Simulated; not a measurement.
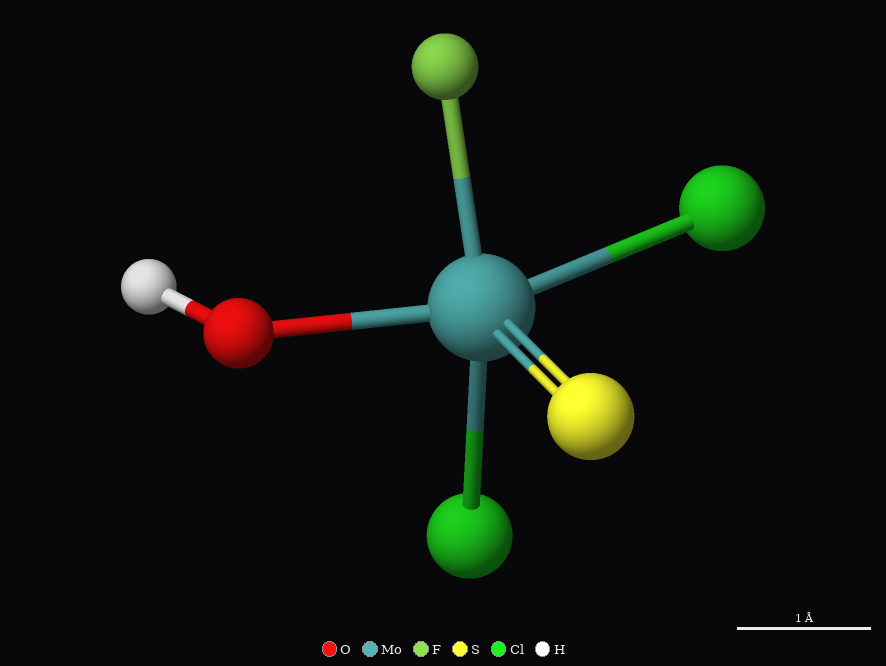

The structure as it stands in the input.

The calculation was set up as follows.

```yaml
crystal:
  periodic: [false, false, false]
  atoms:
    - {symbol: O, position_ang: [0.812041, -0.167292, -1.363613]}
    - {symbol: Mo, position_ang: [-0.095280, -0.152320, 0.252725]}
    - {symbol: F, position_ang: [-1.618819, -0.543637, -0.739334]}
    - {symbol: S, position_ang: [0.515764, -1.887447, 1.185416]}
    - {symbol: Cl, position_ang: [1.357031, 1.458065, 0.975596]}
    - {symbol: Cl, position_ang: [-1.599974, 0.747355, 1.713525]}
    - {symbol: H, position_ang: [0.690437, 0.477378, -2.069914]}
basis:
  gaussian: {orbitals: def2-SVP}
magnetization: {spin_polarized: true, initial_magnetization: 0}
hamiltonian: {xc: {name: BLYP}, dispersion: d4}
md: {timestep: 0.5 fs, n_steps: 30, ensemble: nve, temperature: 1000, initial_velocities: maxwell_boltzmann, seed: 469}
```

Command:

```sh
dft run in.yaml --threads 8 --pin off --events-out ev --progress --plain --max-ram 18278MiB
```

What the program printed (its end):

```
mean field -42506.04293370 eV, -1562.0682661827 hartree, gradient 2.5e-5 eV, S^2 0.000000; 0 other end points of the search recorded, 0 dependent functions left out
the calculation of the forces begins
reference -42506.04335279 eV, -1562.0682815841 hartree; 41, 41 occupied and 77, 77 virtual orbitals, 1247 factors
1247 factors; their error is unknown
mean field -42506.04293370 eV, -1562.0682661827 hartree, gradient 2.5e-5 eV, S^2 0.000000; 1 other end points of the search recorded, 0 dependent functions left out
the calculation of the forces begins
reference -42506.04335279 eV, -1562.0682815841 hartree; 41, 41 occupied and 77, 77 virtual orbitals, 1247 factors
md step    30: t =    15.00 fs  T =   651.0 K  F+E_penalty+E_count = -42506.67391216 eV  E_kin = 0.420728 eV  conserved = -42506.25318378 eV  (40 SCF iters, 7 dispersion substeps)
Total energy: -42506.67433125 eV, -1562.0914696148 hartree
Atom 0 at     0.735938    -0.012409    -1.524221 Å, force    -1.133704     1.038109    -0.139717 eV/Å
Atom 1 at    -0.115887    -0.166897     0.261534 Å, force     1.401629     1.354044    -2.338217 eV/Å
Atom 2 at    -1.567317    -0.599107    -0.823763 Å, force    -0.965985    -0.314822    -0.038755 eV/Å
Atom 3 at     0.520366    -1.862059     1.276981 Å, force     0.435248    -1.160116     0.249247 eV/Å
Atom 4 at     1.395418     1.424411     1.013073 Å, force     0.342861     0.146298    -0.032552 eV/Å
Atom 5 at    -1.567448     0.753883     1.691295 Å, force    -1.119815     0.342055     0.710583 eV/Å
Atom 6 at     0.248871     0.598615    -2.216483 Å, force     1.039765    -1.405568     1.589411 eV/Å
Dipole moment:    -0.044765     0.051571    -0.131860 e Å
```

The calculation finished and met its thresholds.

Cost: the calculation behind this (7 atoms in its input) took 47 s of wall time on 8 threads of Arm Neoverse V1. The host was shared with other jobs. The program was a development build.
